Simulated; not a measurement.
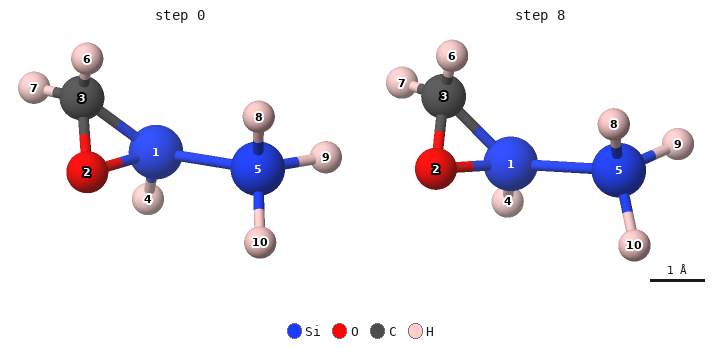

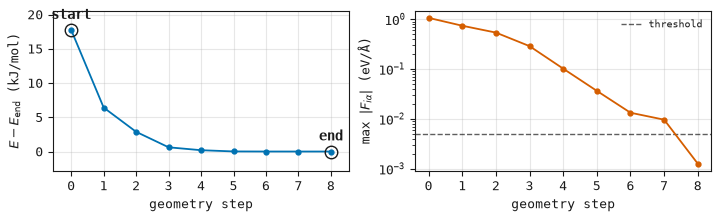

First and last geometry of a relaxation of CH6OSi2, with the history of the run. Style: ball-and-stick. Shown from a free direction.

It is one of the separated products of a reaction.

All numbers below come from an electronic-structure code, RKS PBE0-D4/def2-TZVP.

Input file:
```yaml
crystal:
  periodic: [false, false, false]
  atoms:
    - {symbol: Si, position_ang: [0.032104, 1.175619, -0.215651]}
    - {symbol: O, position_ang: [0.283643, 2.454272, 0.879921]}
    - {symbol: C, position_ang: [1.294147, 1.412384, 1.064698]}
    - {symbol: H, position_ang: [0.211686, 1.730661, -1.586811]}
    - {symbol: Si, position_ang: [-2.091002, 0.390101, 0.355253]}
    - {symbol: H, position_ang: [1.250465, 0.934929, 2.045585]}
    - {symbol: H, position_ang: [2.305720, 1.752636, 0.832305]}
    - {symbol: H, position_ang: [-2.095941, -0.159720, 1.739962]}
    - {symbol: H, position_ang: [-2.550863, -0.713638, -0.547703]}
    - {symbol: H, position_ang: [-3.102219, 1.477426, 0.279582]}
basis:
  gaussian: {orbitals: def2-TZVP}
hamiltonian: {xc: pbe0, dispersion: d4}
relax: {f_tol: 0.005, max_steps: 200}
```

### Did the run converge, and what did it change?

It converged. Over 8 geometry steps the energy falls by 17.7 kJ/mol. The largest force component goes from 1.1 to 0.0013 eV/Å. The largest moves after the best rigid fit, 0.31 Å, are those of Si1 and H10. Largest moves by element: Si 0.31 Å, H 0.30 Å, O 0.23 Å, C 0.05 Å. Some distances before and after: Si1–O2 1.702 → 1.674 Å, Si5–H9 1.498 → 1.488 Å, Si1–Si5 2.335 → 2.329 Å, Si1–H4 1.490 → 1.485 Å. Bond angles that change, for instance: O2–Si1–Si5 103.3° → 116.3°, O2–Si1–H4 107.1° → 115.2°, H8–Si5–H9 106.7° → 109.6°. The run took about 19 s of wall time on a shared GPU.

Hardware used: one NVIDIA H100 GPU, with 3 threads (processor not recorded). The GPU was shared with other jobs. The program was a development build.
